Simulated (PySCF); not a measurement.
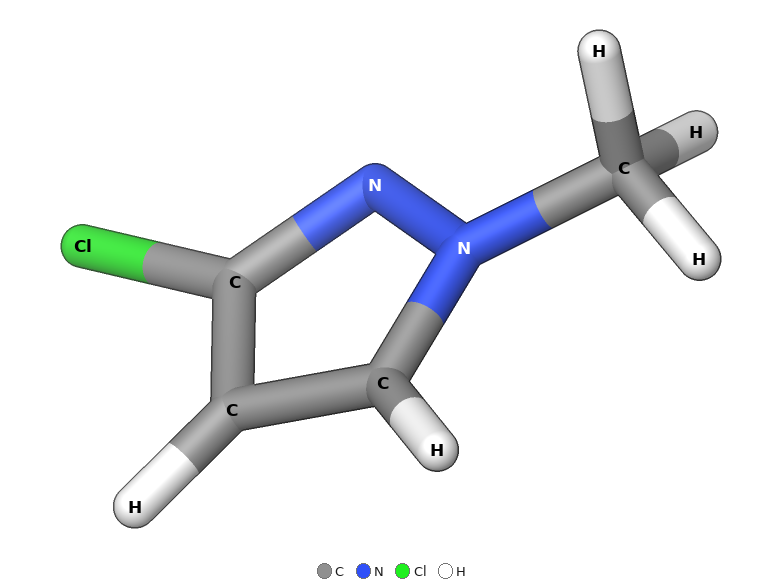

The computed structure is the end point of a GFN2-xTB optimisation. No frequency run is at hand to confirm it as a minimum. Method: B3LYP/pcJ-1, gas phase (PySCF 2.14.0).

Estimate the dipole moment.

Answer. 3.94 D.

Cost: the B3LYP/pcJ-1 indirect spin-spin coupling run behind this (12 atoms in its input) took 50 s of wall time on one thread of Arm Neoverse V1, with a peak memory of 0.9 GiB. The host was shared with other jobs, which can slow a run.
